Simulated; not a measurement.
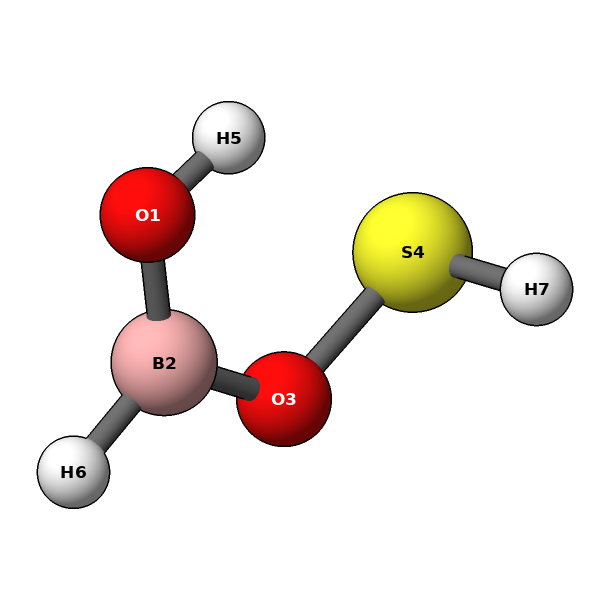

The questions are on Mulliken charges. The geometry was computed by an optimisation with PBE0-D4/def2-TZVP. No frequency run is at hand to confirm it as a minimum. Properties computed with RKS PBE0-D4/def2-TZVP.

Which atom carries the highest charge (most positive or least negative)?

H5 (0.31 e).

And the lowest?

O1 (−0.38 e).

List the Mulliken charges.

```tsv
atom	value (e)
O1	−0.38
B2	0.22
O3	−0.26
S4	−0.07
H5	0.31
H6	0.01
H7	0.17
```

Mulliken values depend strongly on the basis set and can even reverse the polarity of a bond.

The PBE0-D4/def2-TZVP relaxation behind this (7 atoms in its input) took 43 s of wall time on 2 threads of Arm Neoverse V1. The host was shared with other jobs. The program was a development build.
